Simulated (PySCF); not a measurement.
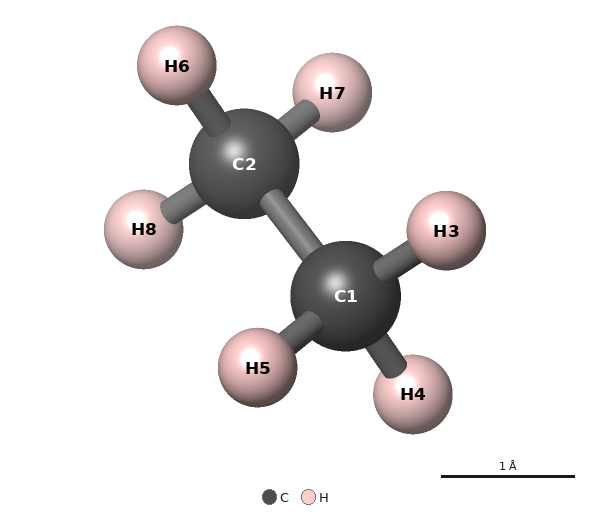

Orthographic view with a scale bar. Computed geometry: PBE0-D4/def2-TZVP optimisation. No frequency run is at hand to confirm it as a minimum.

Reconstruct the coordinates (Å) as seen: x to the right, y up, z towards the viewer, origin at the mean of the atomic positions.

```xyz
8
C2H6
C    0.38  -0.50   0.43
C   -0.38   0.50  -0.42
H    1.14   0.00   1.03
H    0.89  -1.24  -0.19
H   -0.28  -1.04   1.10
H   -0.89   1.24   0.19
H    0.28   1.04  -1.10
H   -1.14   0.00  -1.03
```

Timing: the PBE0-D4/def2-TZVP relaxation behind this (8 atoms in its input) took 18 s on 4 threads of Intel Xeon at 2.5 GHz. The host was shared, so the time is rough.
